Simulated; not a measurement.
A series of calculations on CH6NPSi

**1. Relaxation**

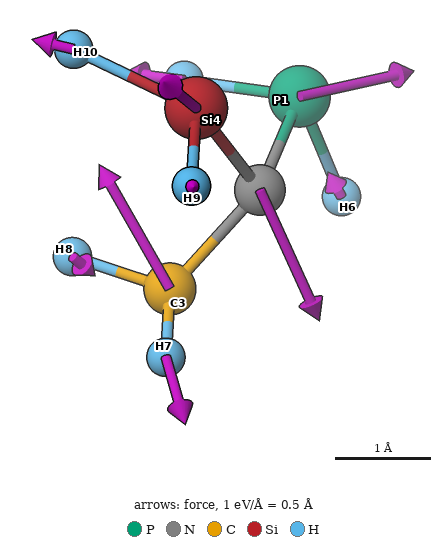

Starting geometry of CH6NPSi with the computed forces as purple arrows. A ball-and-stick model, seen from a free direction.

The run was meant to prepare an end point of a later path (torsion) calculation, from a guessed geometry; whether the relaxed structure still is that end point isn't judged here.

These are results of RKS PBE-D4/6-31G* in the program, not measurements. Settings: no spin polarisation; force threshold 0.015 eV/Å; at most 40 steps.

Q: Is this structure relaxed? If not, where do the atoms go?

A: It isn't relaxed: the largest force vector, on the N atom, is 3.19 eV/Å. The final displacements have little in common with the starting forces (cosine between the two patterns 0.18). Over 15 accepted moves (17 points after the start) the energy falls by 179.0 kJ/mol. The largest force component goes from 3.2 to 0.0087 eV/Å. The line search rejected the trial steps at points 9, 14 of the run, counted from 0. The Si atom moves most after the best rigid fit: 0.54 Å. By element the largest moves are Si 0.54 Å, H 0.47 Å, C 0.39 Å, N 0.19 Å, P 0.18 Å. Some distances before and after: C–Si 2.388 → 1.871 Å, P–Si 2.763 → 3.250 Å, C–N 1.416 → 1.489 Å, H–P 1.384 → 1.453 Å. New bonds form: C–Si (2.39 → 1.87 Å). Bond angles that change, for instance: C–N–Si 101.0° → 70.4°, P–N–Si 111.9° → 139.7°, P–N–C 121.7° → 129.1°.

**2. Relaxation**

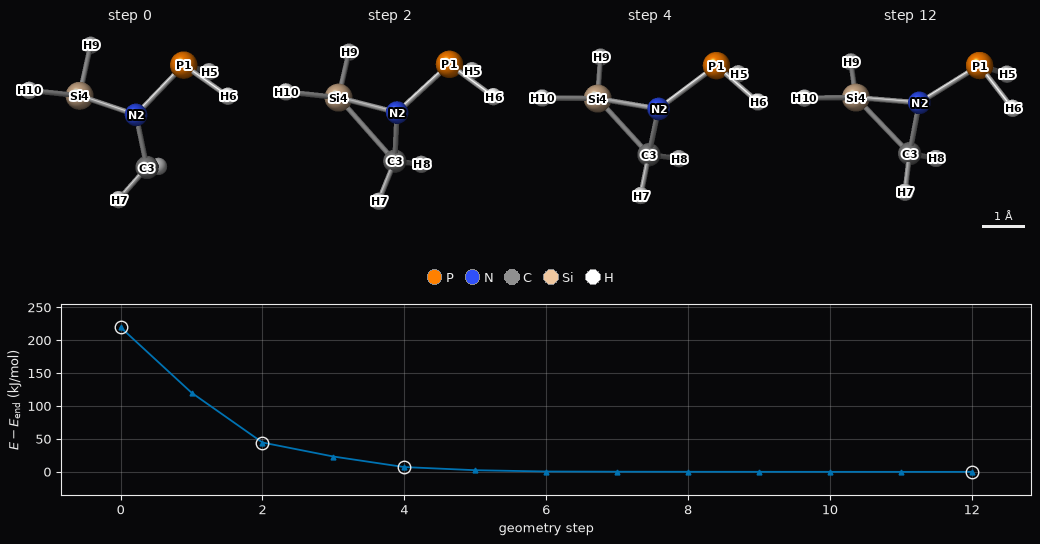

Frames of a relaxation of CH$_{6}$NPSi, marked on the history of the run. Style: ball-and-stick. Shown at a tilt.

The run was meant to prepare an end point of a later path (torsion) calculation, from a guessed geometry; whether the relaxed structure still is that end point isn't judged here.

Level of theory: RKS PBE-D4/6-31G* in the program.

The input:
```yaml
crystal:
  periodic: [false, false, false]
  atoms:
    - { symbol: P, position_ang: [0.2399, 1.7019, -0.6918] }
    - { symbol: "N", position_ang: [-0.2525, 0.1171, -0.6246] }
    - { symbol: C, position_ang: [-0.9937, -0.3853, 0.4719] }
    - { symbol: Si, position_ang: [1.0431, -0.9414, -0.6442] }
    - { symbol: H, position_ang: [0.5787, 1.9486, 0.627] }
    - { symbol: H, position_ang: [-1.0935, 2.3403, -0.5522] }
    - { symbol: H, position_ang: [-1.4641, -1.3226, 0.3403] }
    - { symbol: H, position_ang: [-0.4718, -0.3066, 1.4677] }
    - { symbol: H, position_ang: [2.31981, -0.22862, -0.37332] }
    - { symbol: H, position_ang: [1.12566, -1.77992, -1.83915] }
basis:
  gaussian: { orbitals: "6-31G*" }
hamiltonian:
  xc: pbe
  dispersion: d4
relax:
  f_tol: 0.015
  max_steps: 40
output:
  orbitals: {}
```

Launched with:
```bash
dft run input.yaml --threads 1 --pin off --max-ram 2048MiB --backend cpu --events-out ev --progress --plain --runs-dir out
```

**Describe the path.**

After 12 geometry steps the energy has fallen by 219.8 kJ/mol. Largest force component: 3.4 eV/Å at the start, 0.0042 eV/Å at the end. The largest move after the best rigid fit is that of H9, 0.72 Å. By element the largest moves are H 0.72 Å, C 0.59 Å, P 0.43 Å, N 0.30 Å, Si 0.11 Å. Among the contacts that change: C3–Si4 2.388 → 1.871 Å, P1–Si4 2.763 → 3.250 Å, N2–C3 1.416 → 1.489 Å, P1–H5 1.384 → 1.453 Å. New bonds form: C3–Si4 (2.39 → 1.87 Å). Bond angles that change, for instance: C3–N2–Si4 101.0° → 70.4°, P1–N2–Si4 111.9° → 139.8°, N2–Si4–H9 111.1° → 119.9°. From step 0 to 2: C3 moves most (0.38 Å), energy −175.2 kJ/mol. From step 2 to 4: H9 moves most (0.25 Å), energy −37.3 kJ/mol. From step 4 to 12: H9 moves most (0.29 Å), energy −7.27 kJ/mol.

| step | E − E(0), kJ/mol | largest force component, eV/Å |
| --- | --- | --- |
| 0 | 0.00 | 3.3555 |
| 1 | -99.39 | 2.6053 |
| 2 | -175.15 | 1.4533 |
| 3 | -196.46 | 2.5487 |
| 4 | -212.49 | 1.3453 |
| 5 | -217.25 | 0.4693 |
| 6 | -219.24 | 0.0914 |
| 7 | -219.54 | 0.0657 |
| 8 | -219.65 | 0.0377 |
| 9 | -219.71 | 0.0437 |
| 10 | -219.74 | 0.0348 |
| 11 | -219.75 | 0.0247 |
| 12 | -219.76 | 0.0042 |

**3. Path**

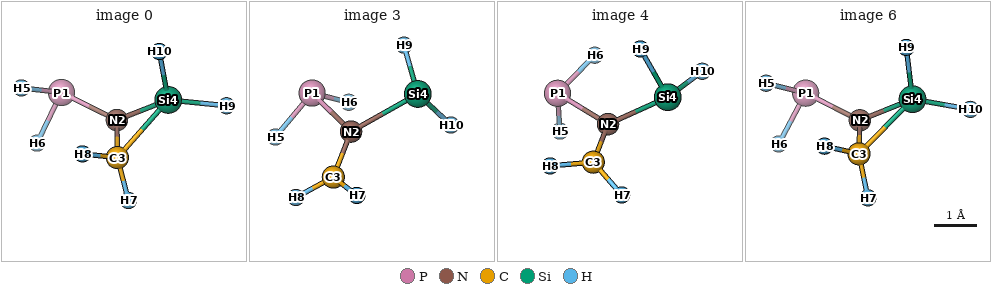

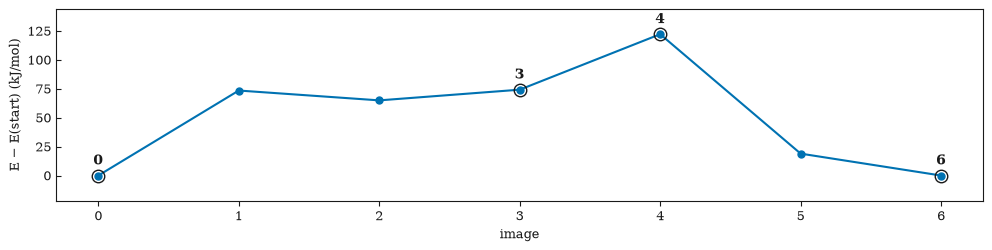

A search for the minimum-energy path of CH$_{6}$NPSi by the nudged elastic band. Images are numbered from 0 (start) to 6 (end). Style: ball-and-stick. Shown at a tilt.

These are results of RKS PBE-D4/6-31G* in the program, not measurements. Set-up: 5 movable images; climbing image; force threshold 0.03 eV/Å; iteration limit 60; starting path through a guess of the saddle point.

**Describe the mechanism and the energy profile.**

The path has more than one stage, and so few images may leave a stage unresolved. No bond forms or breaks between the ends. Bond angles that change up to the highest image, for instance: C3–N2–Si4 70.4° → 96.6°, N2–Si4–H9 117.6° → 98.7°. The two ends have the same energy, and the highest point, image 4, lies 122.2 kJ/mol above the start. The profile has 2 maxima (images 1, 4) with a dip at image 2 (+65.0 kJ/mol), so the process runs in steps. The band converged in 34 iterations. The largest component of the band force went from 23 to 0.023 eV/Å. The climbing image converged on the top of the path. Its vibrational analysis gives one imaginary mode (419i cm⁻¹), as a transition state must have.

The run took 8.7 min on 1 thread of Arm Neoverse V1, with other jobs on the host, peak memory 0.16 GiB.
